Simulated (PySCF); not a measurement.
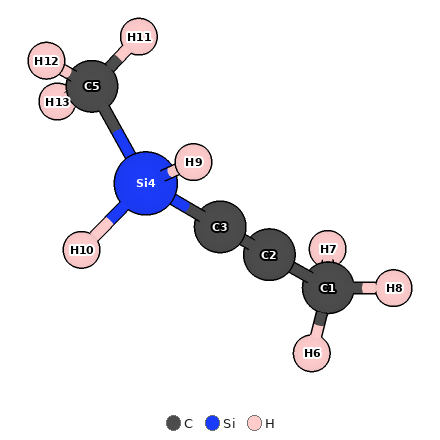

C₄H₈Si, SMILES CC#C[SiH2]C. Vertical core-electron binding energies by ΔSCF (B3LYP, pcX-2 on the ionised atom, pcseg-1 elsewhere, spin-free X2C; PySCF, at a PBE0-D3(BJ)/def2-SVP geometry (no frequency check)), gas phase, against the vacuum level. One atom of each kind was ionised; within a panel, areas follow the number of like atoms, Gaussians of 0.8 eV full width. Only the regions named are shown. Lines closer than the width merge in the curve.

### Predict the C 1s photoelectron lines.

```tsv
level	atoms	binding energy (eV)
C 1s	C1	291.7
C 1s	C2	290.4
C 1s	C5	290.2
C 1s	C3	289.6
```

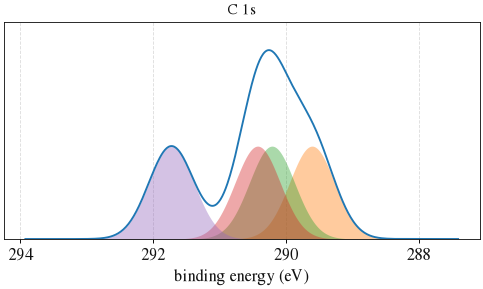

The PySCF run behind this (13 atoms in its input) took 61 s (wall time) on one thread of Arm Neoverse N1, with a peak memory of 0.63 GiB. The host was shared, so the time is rough.
